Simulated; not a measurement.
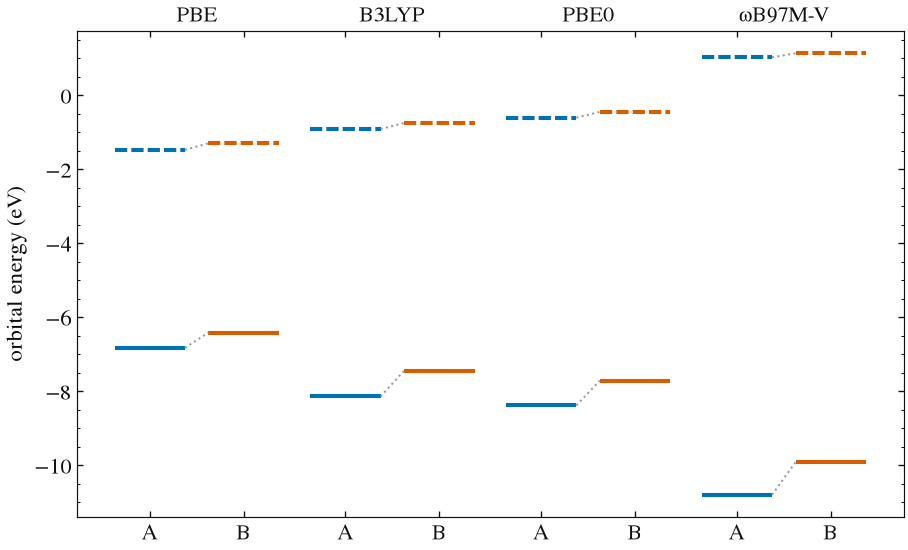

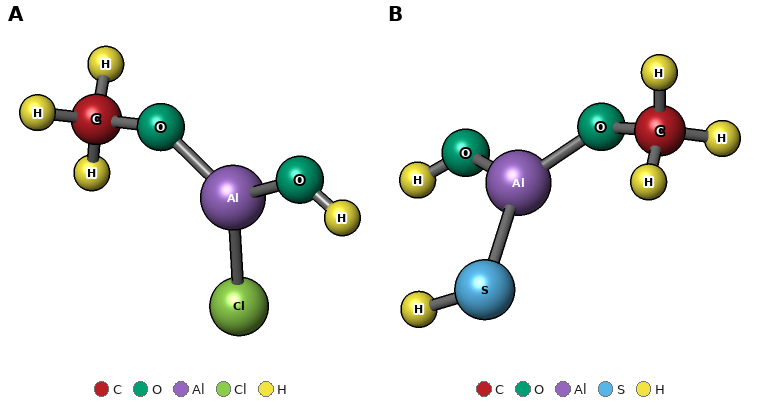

One change: A, CH₄AlClO₂ (SMILES C[O][Al]([OH])[Cl]), becomes B, CH₅AlO₂S (SMILES C[O][Al]([OH])[SH]). Cl on Al is replaced by SH. HOMO (solid) and LUMO (dashed) computed in def2-TZVPP at PBE0-D4/def2-TZVP geometries, both minima by their frequencies, gas phase. Empty levels above zero depend strongly on the basis.

**What does the change do to HOMO and LUMO?**

PBE: the HOMO rises by 0.42 eV, the LUMO rises by 0.18 eV, and the separation goes from 5.35 to 5.12 eV. B3LYP: the HOMO rises by 0.70 eV, the LUMO rises by 0.16 eV, and the separation goes from 7.23 to 6.69 eV. PBE0: the HOMO rises by 0.67 eV, the LUMO rises by 0.15 eV, and the separation goes from 7.78 to 7.26 eV. ωB97M-V: the HOMO rises by 0.88 eV, the LUMO rises by 0.11 eV, and the separation goes from 11.82 to 11.05 eV.

**Do the functionals agree on the effect?**

They agree on the direction for both levels; the HOMO shift lies between 0.42 and 0.88 eV and the LUMO shift between 0.11 and 0.18 eV, while the separations themselves differ by up to 6.5 eV between functionals.

Known limits of this run: one conformer of each flexible molecule.
